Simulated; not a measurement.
# States layer by layer in Te/Au(110)

The density of states of Te/Au(110), projected onto the atoms of each layer (PBE, 4 × 5 k-points in the plane). Symbols along the top name the layers, the dashed line is the Fermi level. The brightest or darkest 1 % of values share one colour.

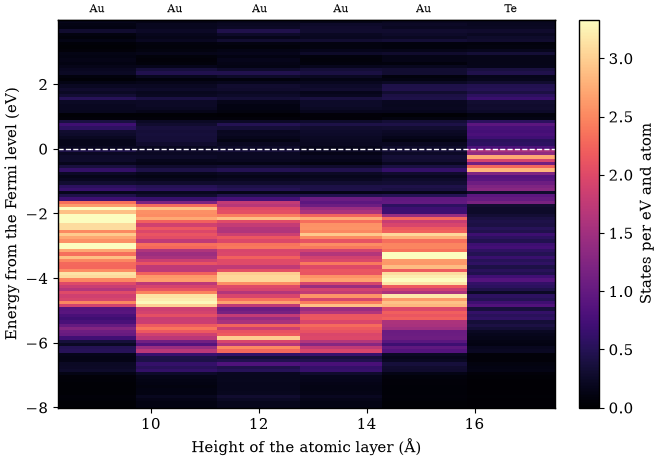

Within 1 eV of the Fermi level the Te layer at 16.7 Å has the most states, 1.16 per eV and atom, and the Au layer at 13.5 Å the fewest, 0.23. There is one Te atom to 23.5 Å² of surface. Te sits on the upper face alone. The lower face is bare. Spin–orbit coupling is left out.

Values given without a source come from calculations.

Cost of the run (relaxation of atoms and DOS, PBE, TeAu10, 22 atoms, k-mesh 4×5×1, cutoff 420 eV): 9.2 min of wall time on 4 threads of Arm Neoverse V1, shared host.
